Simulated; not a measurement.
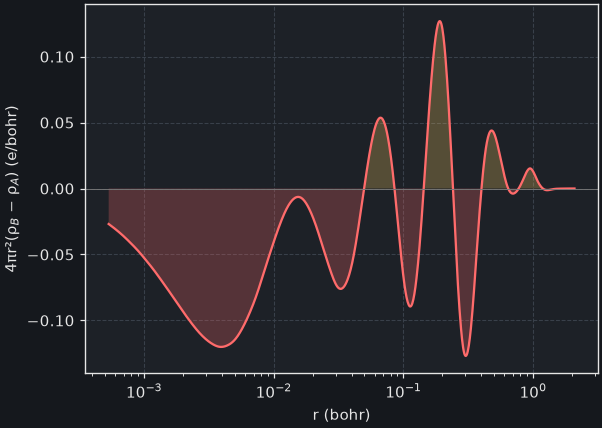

Pu²⁶⁺ (Z = 94, 68 electrons) in [Xe] 4f14 was computed by two methods: LDA (Perdew-Wang); Wu-Cohen GGA. Both runs are Dirac and spherical. Computed with the in-house radial solver.

The plot shows the radial density of run B less that of run A; on the logarithmic r axis, areas aren't charges.

A is Wu-Cohen GGA and B is LDA (Perdew-Wang).

> How do the two densities differ?

B holds 0.019 electrons more than A where the difference is positive (most at r = 0.19 bohr) and as many fewer where it is negative (most at r = 0.30 bohr), out of 68 electrons.

Of two timed runs behind this, the shorter took 0.14 s of wall time and the longer 0.15 s, on one thread (processor not recorded).
